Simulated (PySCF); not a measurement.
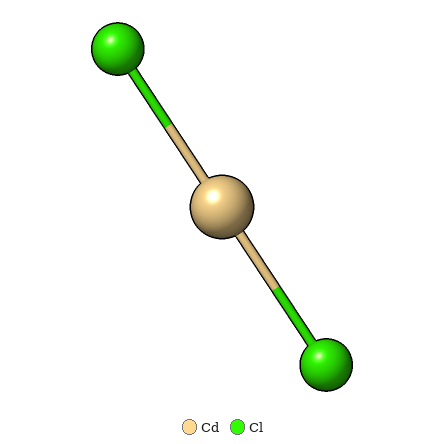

A ball-and-stick model of a molecule.

**Give the formula.**

CdCl₂, 3 atoms: 1 cadmium and 2 chlorine.

**Give the symmetry (Schoenflies symbol).**

D∞h.

**Count the bonded pairs by element.**

2 Cd–Cl. Sticks follow a distance rule.

The parts below concern this one geometry. Atoms keep their numbers from picture to picture. Computed geometry: BP86/def2-TZVP with core potentials optimisation.

## Geometry

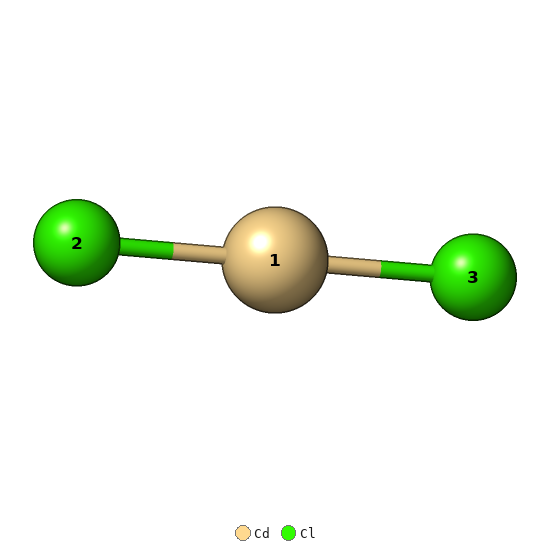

The atoms are numbered.

Which atoms are bonded, and how long are the bonds?

```json
{"bond": "Cd1–Cl2", "length (Å)": "2.279"}
{"bond": "Cd1–Cl3", "length (Å)": "2.279"}
```

## Electronic properties

Level of theory: RKS-based BP86, Cd def2-TZVP with ECP28, Cl def2-TZVP; scalar-relativistic core potentials; density fitting (PySCF 2.14.0).

Computed properties:

- HOMO energy (Kohn–Sham orbital): −7.65 eV
- LUMO energy (Kohn–Sham orbital): −3.30 eV
- HOMO–LUMO gap: 4.34 eV
- mean static polarisability: 52.8 bohr³
- ideal-gas entropy at 298 K (rigid rotor, harmonic): 287.6 J/(mol K)
- harmonic zero-point energy: 5.3 kJ/mol

## Vibrations

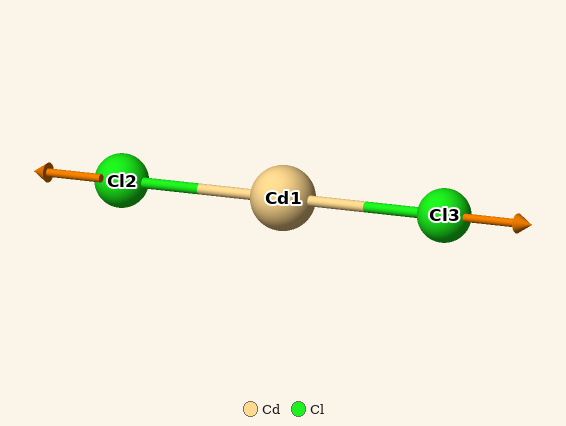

The arrows show one normal mode. Harmonic vibrations computed with RKS-based BP86, Cd def2-TZVP with ECP28, Cl def2-TZVP; scalar-relativistic core potentials; density fitting (PySCF 2.14.0) at a stationary point of the same level.

**Describe the motion.**

Mostly in-phase stretching of 2 Cd–Cl bonds.

**At what wavenumber does it lie?**

317 cm⁻¹, symmetry σg+ in D∞h, infrared intensity 0.0 km/mol; it is mode 3 of 4 counted from the lowest.

## Charges

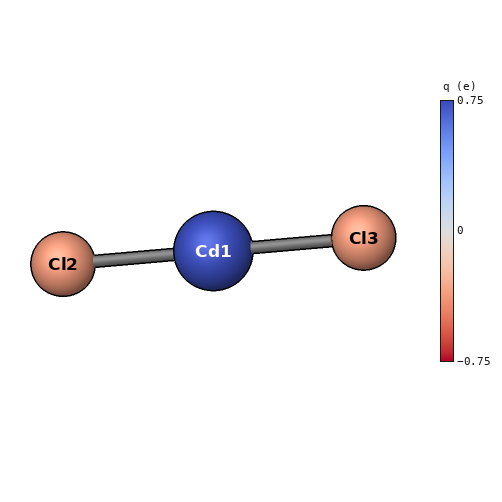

Atoms are coloured by their Mulliken charges. Properties computed with RKS-based BP86, Cd def2-TZVP with ECP28, Cl def2-TZVP; scalar-relativistic core potentials; density fitting (PySCF 2.14.0).

Give the Mulliken charges atom by atom.

```tsv
atom	value (e)
Cd1	0.73
Cl2	−0.36
Cl3	−0.36
```

Mulliken values depend strongly on the basis set and can even reverse the polarity of a bond.

Time and hardware: the PySCF run behind this (3 atoms in its input) took 7.6 s of wall time on 4 threads (processor not recorded).
